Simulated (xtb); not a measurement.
# C3H6PSi− (SMILES C#C[P-]C[SiH3]): GFN2-xTB

What is the energy change on altering one bond length of C3H6PSi− at GFN2-xTB? 

The calculation is run with xtb 6.7.1.

2 further runs of the same task are left out: 2 set aside as unsound or not needed.

### Step 1. The structure to begin with

The species is C3H6PSi− (11 atoms), meant as a singlet with charge -1. As SMILES, `C#C[P-]C[SiH3]`. The coordinates come from a GFN2-xTB relaxation. This is one conformer, not always the lowest.

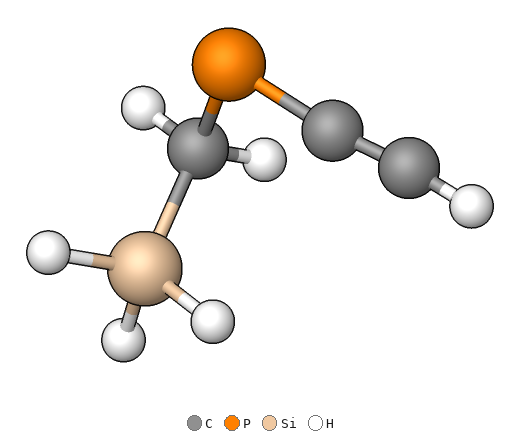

The structure, seen from a chosen angle (carbon grey, phosphorus orange, silicon light orange, hydrogen white).

### Step 2. Energy and forces at GFN2-xTB

detailed.inp

```
$chrg -1
$spin 0
$end
```

coord

```
$coord
     -2.085331675786      3.865208020787      2.890714052840  c
     -0.730114585510      2.020400686144      2.878770983732  c
      1.187862944679     -0.608699682003      3.227406556465  p
      0.008862815524     -2.348041401631      0.342078223080  c
      1.272258113404     -0.739336448999     -2.564471734685  si
     -3.182563355527      5.519323092194      2.741368997211  h
     -2.053716557721     -2.436461687002      0.370820957435  h
      0.724804455100     -4.280210775016      0.498812107856  h
      0.522584862504      1.916465749289     -2.751856977203  h
      0.300542042860     -1.955942128033     -4.912380855487  h
      4.034810940472     -0.952724322991     -2.721281208506  h
$end
```

Started as:

```bash
$ xtb coord --grad --input detailed.inp -P 1 | tee xtb.out
```

The log of the run:

```text
* xtb version 6.7.1
[...]
          :  # basis functions                  38          :
[...]
          :  # electrons                        28          :
[...]
          :  Hamiltonian                  GFN2-xTB          :
[...]
          :  net charge                         -1          :
          :  unpaired electrons                  0          :
[...]
   *** convergence criteria satisfied after 13 iterations ***
[...]
         ::                     SUMMARY                     ::
         :::::::::::::::::::::::::::::::::::::::::::::::::::::
         :: total energy             -13.817311163829 Eh    ::
         :: gradient norm              0.000385214708 Eh/a0 ::
         :: HOMO-LUMO gap              2.294308312699 eV    ::
         ::.................................................::
         :: SCC energy               -14.044284516081 Eh    ::
         :: -> isotropic ES            0.119658585948 Eh    ::
         :: -> anisotropic ES          0.016019752372 Eh    ::
         :: -> anisotropic XC          0.012159195601 Eh    ::
         :: -> dispersion             -0.009539468971 Eh    ::
         :: repulsion energy           0.226973352252 Eh    ::
         :: add. restraining           0.000000000000 Eh    ::
         :: total charge              -1.000000000000 e     ::
         :::::::::::::::::::::::::::::::::::::::::::::::::::::
[...]
        14        2.0000           -0.1139477              -3.1007 (HOMO)
        15                         -0.0296334              -0.8064 (LUMO)
[...]
     #   Z          covCN         q      C6AA      α(0)
     1   6 c        1.928    -0.189    36.580     9.767
     2   6 c        1.909     0.015    30.712     8.950
     3  15 p        2.074    -0.717   219.995    28.008
     4   6 c        3.649    -0.068    22.140     6.760
     5  14 si       3.824     0.435    98.401    18.976
     6   1 h        0.928    -0.011     3.261     2.824
     7   1 h        0.925    -0.026     3.558     2.950
     8   1 h        0.925    -0.032     3.687     3.003
     9   1 h        0.918    -0.113     6.047     3.846
    10   1 h        0.910    -0.170     8.821     4.646
    11   1 h        0.917    -0.123     6.456     3.974
[...]
molecular dipole:
                 x           y           z       tot (Debye)
 q only:       -0.456      -0.054      -2.530
   full:       -0.807      -0.045      -2.356       6.330
molecular quadrupole (traceless):
[...]
          | TOTAL ENERGY              -13.817311163829 Eh   |
          | GRADIENT NORM               0.000385214708 Eh/α |
          | HOMO-LUMO GAP               2.294308312699 eV   |
           -------------------------------------------------
[...]
```

Standard error:

```text
normal termination of xtb
```

Run time: 0.052 s. Hardware: 1 thread of Intel Xeon Platinum 8259CL at 2.50GHz (Skylake/Cascade Lake), shared host.

### Step 3. The distorted shape

detailed.inp is that of step 2.

in.coord

```
$coord angs
    -0.2303750     2.0828100     1.5175330  C
     0.4867750     1.1065800     1.5112130  C
     1.5017250    -0.2846800     1.6957030  P
     0.8778250    -1.2051000     0.1688530  C
     1.5463850    -0.3538100    -1.3692270  Si
    -0.8110050     2.9581300     1.4385030  H
    -1.0867800    -1.2893200     0.1962300  H
     1.2566850    -2.2275600     0.2517930  H
     1.1496750     1.0515800    -1.4683870  H
     1.0321750    -0.9976100    -2.6116870  H
     3.0082650    -0.4667300    -1.4522070  H
$end
```

Started as:

```bash
$ xtb in.coord --json --gfn 2 --grad --input detailed.inp -P 1 > run.log 2> xtb.err
```

The log of the run:

```text
* xtb version 6.7.1
[...]
          :  # basis functions                  38          :
[...]
          :  # electrons                        28          :
[...]
          :  Hamiltonian                  GFN2-xTB          :
[...]
          :  net charge                         -1          :
          :  unpaired electrons                  0          :
[...]
   *** convergence criteria satisfied after 14 iterations ***
[...]
         ::                     SUMMARY                     ::
         :::::::::::::::::::::::::::::::::::::::::::::::::::::
         :: total energy             -13.737971152209 Eh    ::
         :: gradient norm              0.067842308984 Eh/a0 ::
         :: HOMO-LUMO gap              1.082000053014 eV    ::
         ::.................................................::
         :: SCC energy               -13.948368552224 Eh    ::
         :: -> isotropic ES            0.113492397442 Eh    ::
         :: -> anisotropic ES          0.013584605847 Eh    ::
         :: -> anisotropic XC          0.013005492141 Eh    ::
         :: -> dispersion             -0.013546978842 Eh    ::
         :: repulsion energy           0.210397400015 Eh    ::
         :: add. restraining           0.000000000000 Eh    ::
         :: total charge              -1.000000000000 e     ::
         :::::::::::::::::::::::::::::::::::::::::::::::::::::
[...]
        14        2.0000           -0.1449930              -3.9455 (HOMO)
        15                         -0.1052302              -2.8635 (LUMO)
[...]
     #   Z          covCN         q      C6AA      α(0)
     1   6 C        1.928    -0.155    35.504     9.623
     2   6 C        1.909     0.008    30.888     8.976
     3  15 P        2.073    -0.446   203.255    26.921
     4   6 C        2.724    -0.048    29.158     8.840
     5  14 Si       3.824     0.441    98.259    18.962
     6   1 H        0.928     0.012     2.851     2.640
     7   1 H        0.000    -0.380   106.227    18.846
     8   1 H        0.925    -0.020     3.425     2.894
     9   1 H        0.918    -0.122     6.410     3.960
    10   1 H        0.910    -0.162     8.332     4.515
    11   1 H        0.917    -0.130     6.736     4.059
[...]
molecular dipole:
                 x           y           z       tot (Debye)
 q only:       -0.586       0.715      -1.629
   full:       -0.934       0.674      -1.603       5.017
molecular quadrupole (traceless):
[...]
          | TOTAL ENERGY              -13.737971152209 Eh   |
          | GRADIENT NORM               0.067842308984 Eh/α |
          | HOMO-LUMO GAP               1.082000053014 eV   |
           -------------------------------------------------
[...]
```

Standard error:

```text
normal termination of xtb
```

Run time: 0.05 s. Hardware: 1 thread of Intel Xeon Platinum 8259CL at 2.50GHz (Skylake/Cascade Lake), shared host.

### Step 4. What came out

Level: GFN2-xTB.

| quantity | value |
| --- | --- |
| first shape: total energy | -13.81731 Eh |
| first shape: HOMO energy | -3.10 eV |
| first shape: LUMO energy | -0.81 eV |
| first shape: HOMO–LUMO gap | 2.29 eV |
| first shape: dispersion energy | -25.05 kJ/mol |
| first shape: largest force on an atom | 0.011 eV/Å |
| first shape: mean polarisability (D4 model) | 93.7 bohr³ |
| distorted shape: total energy | -13.73797 Eh |
| distorted shape: HOMO energy | -3.95 eV |
| distorted shape: LUMO energy | -2.86 eV |
| distorted shape: HOMO–LUMO gap | 1.08 eV |
| distorted shape: dispersion energy | -35.57 kJ/mol |
| distorted shape: largest force on an atom | 2.154 eV/Å |
| distorted shape: mean polarisability (D4 model) | 110.2 bohr³ |
| energy change with the C4–H7 bond stretched from 1.093 to 1.967 Å | 2.159 eV |

With the C4–H7 bond stretched from 1.093 to 1.967 Å the energy rises by 2.16 eV (208 kJ/mol). Mulliken charges (first shape) run from -0.72 on P3 to +0.44 on Si5. Mulliken charges (distorted shape) run from -0.45 on P3 to +0.44 on Si5.
